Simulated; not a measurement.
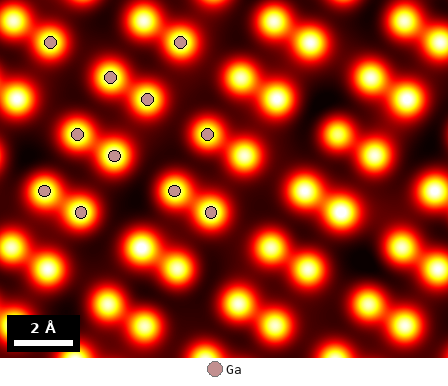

Dark-field STEM-like image of Ga (Cmce, No. 64) along [001]. Simulation: incoherent imaging, intensity Z^1.7 per atom, probe width 0.98 Å, thin sample. The speckle of an amorphous layer was added. Model: a calculation's starting geometry.

Coloured dots in one corner mark the columns of the model.

Describe what the image shows.

Answer. The columns repeat on a rectangular net of 2.24 × 3.83 Å (plane group p2mm). All columns are alike (Ga). The shortest distance between visible columns is 1.45 Å in projection. Along the beam the structure repeats every 4.56 Å (by the cell; the image doesn't show it).

The HSE06 single point behind this (4 atoms in its input) took 10 min (wall time) on 4 threads (processor not recorded). The program was a development build.
